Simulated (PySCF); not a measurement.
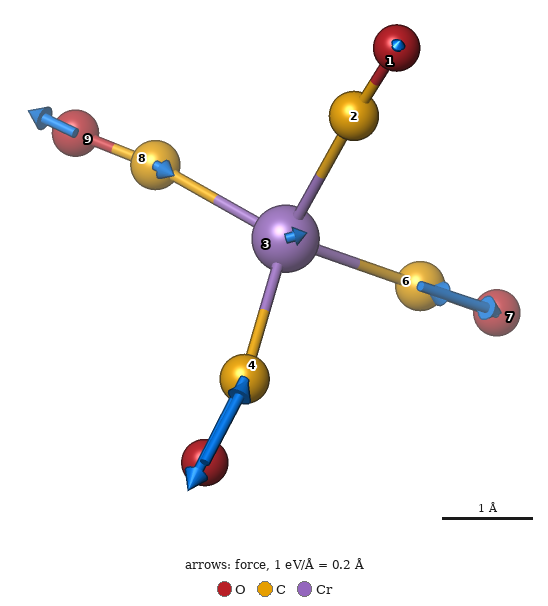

Starting geometry of CrC4O4 (charge +1, multiplicity 6) with the computed forces as blue arrows. The picture is a ball-and-stick view, seen at a tilt.

The start comes from GFN2-xTB. Its atoms were then displaced at random by about 0.03 Å.

All numbers below come from PBE0-D3(BJ)/def2-SVP geometry optimisation, gas phase (PySCF 2.14.0, density-fitted response routines). 

> What follows when this structure is relaxed?

It isn't relaxed: the largest force vector, on a C atom, is 7.97 eV/Å. The final displacements have little in common with the starting forces (cosine between the two patterns 0.28). A C atom moves most after the best rigid fit: 0.23 Å. Largest moves by element: C 0.23 Å, O 0.19 Å, Cr 0.08 Å. Among the contacts that change: C–Cr 1.932 → 2.159 Å, C–Cr 2.029 → 2.161 Å, C–O 1.180 → 1.122 Å, C–O 1.101 → 1.122 Å. Bond angles that change, for instance: Cr–C–O 171.3° → 179.7°, C–Cr–C 116.2° → 108.9°, Cr–C–O 173.1° → 179.2°. After 10 geometry steps the energy has fallen by 20.7 kcal/mol. The run took 3.4 min on 1 thread of AMD EPYC 9R45 96-Core Processor, with other jobs on the host.
